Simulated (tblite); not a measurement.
# Run report: C$_{2}$H$_{7}$GeN, geometry relaxation

- system: C$_{2}$H$_{7}$GeN, SMILES C=[CH][GeH2][NH2]
- method: GFN2-xTB, R-SCC (tblite 0.8.0)

The geometry comes from this level: GFN2-xTB.

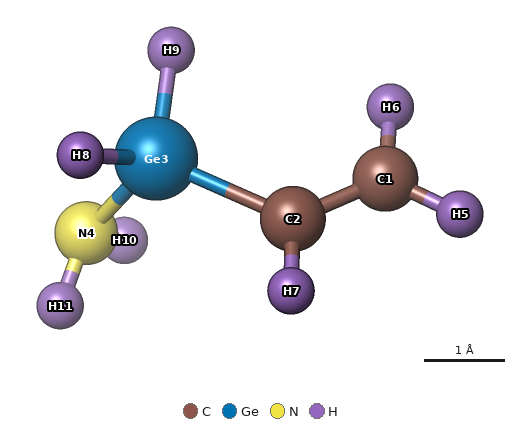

Figure 1. The structure as given in the input (ball-and-stick view, seen at a tilt; atoms are numbered from 1 in the order of the input). Sticks mark near contacts. Bond lengths as drawn: C–C 1.32 Å, C–Ge 1.96 Å, C–H 1.08 Å, Ge–H 1.50 Å, Ge–N 1.82 Å and H–N 1.01 Å.

The input (run.py):
```python
# GFN2-xTB geometry optimisation
import json
import numpy as np
from tblite.interface import Calculator
from rdkit import Chem
from scipy.optimize import minimize

mol = Chem.MolFromMolFile("molecule.sdf", removeHs=False, sanitize=False)
symbols = [a.GetSymbol() for a in mol.GetAtoms()]
numbers = np.array([a.GetAtomicNum() for a in mol.GetAtoms()])
positions = mol.GetConformer().GetPositions() / 0.52917721

calculator = Calculator("GFN2-xTB", numbers, positions, charge=0, uhf=0)
calculator.set("verbosity", 0)
last, frames, energies, grads = [None], [], [], []

def fun(x):
    calculator.update(x.reshape(-1, 3))
    last[0] = calculator.singlepoint(last[0])
    return float(last[0].get('energy')), last[0].get('gradient').ravel()

def show(x):
    e, g = fun(x)
    frames.append(x.reshape(-1, 3).tolist())
    energies.append(e)
    grads.append(g.reshape(-1, 3).tolist())
    print(f"{len(energies) - 1:4d} {e:16.9f} {np.abs(g).max():12.3e} {np.linalg.norm(g):12.3e}")

print("step      energy/Eh       max grad     grad norm")
show(positions.ravel())
opt = minimize(fun, positions.ravel(), jac=True, method="BFGS", callback=show, options={"gtol": 0.001, "maxiter": 200})
print("converged:", opt.success, "-", opt.message)
fun(opt.x)
wfn = last[0]
final = opt.x.reshape(-1, 3)
print("final geometry (angstrom)")
for s, p in zip(symbols, final * 0.529177210903):
    print(f"{s:<2} {p[0]:12.6f} {p[1]:12.6f} {p[2]:12.6f}")
print(f"Total energy: {wfn.get('energy') * 2625.4996:.8f} kJ/mol")
eps = np.atleast_2d(wfn.get("orbital-energies")) * 27.211386
occ = np.atleast_2d(wfn.get("orbital-occupations"))
filled = occ.sum(axis=0) if eps.shape[0] == 1 else occ[0]
homo = np.nonzero(filled > 0.5)[0].max()
print("  MO   occupation   energy/eV")
for i in range(max(0, homo - 4), min(eps.shape[1], homo + 5)):
    print(f"{i + 1:4d} {filled[i]:10.4f} {eps[0, i]:12.4f}")
mu = wfn.get("dipole") * 2.541746
print(f"Dipole moment: {np.linalg.norm(mu):.4f} D, components " + " ".join(f"{c:.4f}" for c in mu))
q = wfn.get("charges")
print("Charges:", " ".join(f"{s}{i + 1}={c:+.4f}" for i, (s, c) in enumerate(zip(symbols, q))))
out = {k: np.asarray(wfn.get(k)).tolist() for k in ("energy", "gradient", "charges", "dipole", "orbital-energies", "orbital-occupations")}
out.update(symbols=symbols, positions=(positions * 0.529177210903).tolist(), final=final.tolist(), frames=frames, step_energies=energies, grads=grads, success=bool(opt.success))
json.dump(out, open("results.json", "w"))
```

File molecule.sdf:
```

     RDKit          3D

 11 10  0  0  0  0  0  0  0  0999 V2000
    0.3541    1.6592   -1.1414 C   0  0  0  0  0  0  0  0  0  0  0  0
    0.5347    0.9999   -0.0098 C   0  0  0  0  0  0  0  0  0  0  0  0
   -0.6908   -0.3793    0.6620 Ge  0  0  0  0  0  4  0  0  0  0  0  0
   -0.0727   -2.0826    0.5088 N   0  0  0  0  0  0  0  0  0  0  0  0
    1.0523    2.3984   -1.5064 H   0  0  0  0  0  0  0  0  0  0  0  0
   -0.5194    1.4910   -1.7530 H   0  0  0  0  0  0  0  0  0  0  0  0
    1.4236    1.1974    0.5787 H   0  0  0  0  0  0  0  0  0  0  0  0
   -0.9521   -0.2092    2.1309 H   0  0  0  0  0  0  0  0  0  0  0  0
   -1.9744   -0.3607   -0.1146 H   0  0  0  0  0  0  0  0  0  0  0  0
    0.1168   -2.3950   -0.4340 H   0  0  0  0  0  0  0  0  0  0  0  0
    0.7280   -2.3191    1.0788 H   0  0  0  0  0  0  0  0  0  0  0  0
  2  1  2  0
  3  2  1  0
  4  3  1  0
  5  1  1  0
  6  1  1  0
  7  2  1  0
  8  3  1  0
  9  3  1  0
 10  4  1  0
 11  4  1  0
M  END
$$$$
```

Machine: 1 thread of Arm Neoverse V2, 24 GiB of memory available, shared host.

Launched with:
```bash
python run.py
```

Output:
```
step      energy/Eh       max grad     grad norm
   0    -12.643464300    1.423e-04    2.721e-04
converged: True - Optimization terminated successfully.
final geometry (angstrom)
C      0.354100     1.659200    -1.141400
C      0.534700     0.999900    -0.009800
Ge    -0.690800    -0.379300     0.662000
N     -0.072700    -2.082600     0.508800
H      1.052300     2.398400    -1.506400
H     -0.519400     1.491000    -1.753000
H      1.423600     1.197400     0.578700
H     -0.952100    -0.209200     2.130900
H     -1.974400    -0.360700    -0.114600
H      0.116800    -2.395000    -0.434000
H      0.728000    -2.319100     1.078800
Total energy: -33195.41046137 kJ/mol
  MO   occupation   energy/eV
   8     2.0000     -12.3280
   9     2.0000     -11.6164
  10     2.0000     -11.4975
  11     2.0000     -11.1826
  12     2.0000     -10.3344
  13     0.0000      -6.0782
  14     0.0000      -2.6300
  15     0.0000      -1.9103
  16     0.0000      -1.6332
Dipole moment: 1.8600 D, components 1.6682 0.2519 -0.7830
Charges: C1=-0.0735 C2=-0.0811 Ge3=+0.1583 N4=-0.3708 H5=+0.0350 H6=+0.0405 H7=+0.0336 H8=-0.0286 H9=-0.0280 H10=+0.1569 H11=+0.1578
```

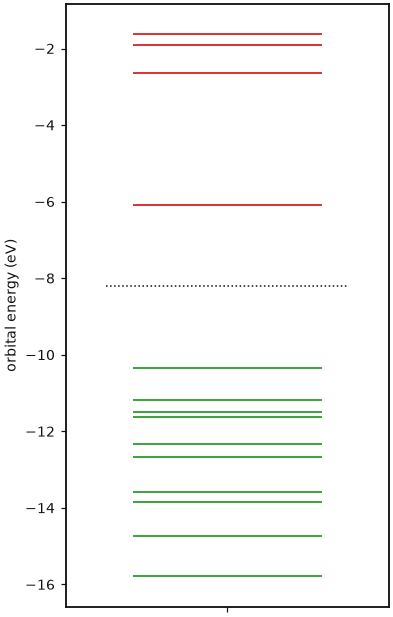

Figure 2. Orbital energies near the frontier; the dotted line parts filled from empty levels, and levels within 0.02 eV of each other stand side by side. Highest filled −10.33 eV, lowest empty −6.08 eV, 4.25 eV apart.

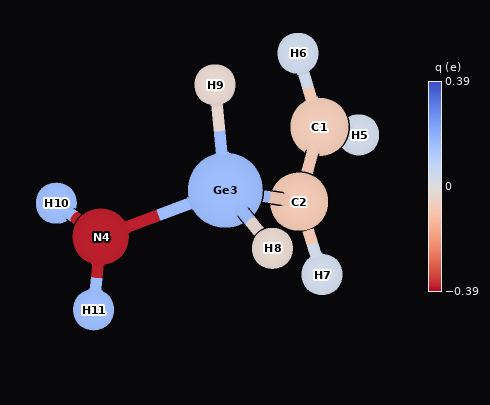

Figure 3. Mulliken charges, as the colour of each atom (ball-and-stick view, seen at a tilt; atoms are numbered from 1 in the order of the input). By element: C −0.08 to −0.07, Ge +0.16, N −0.37 and H −0.03 to +0.16 e.

Key numbers:

```json
{"quantity": "outcome", "value": "converged"}
{"quantity": "total energy", "value": "−12.643464 hartree"}
{"quantity": "basis functions", "value": "28"}
{"quantity": "largest force", "value": "0.008 eV/Å"}
{"quantity": "HOMO", "value": "−10.33 eV"}
{"quantity": "LUMO", "value": "−6.08 eV"}
{"quantity": "dipole moment", "value": "1.86 D"}
{"quantity": "peak memory", "value": "0.11 GiB"}
```

Time and hardware: the tblite run behind this (11 atoms in its input) took 0.42 s on one thread of Arm Neoverse V2. The machine was shared with other jobs.
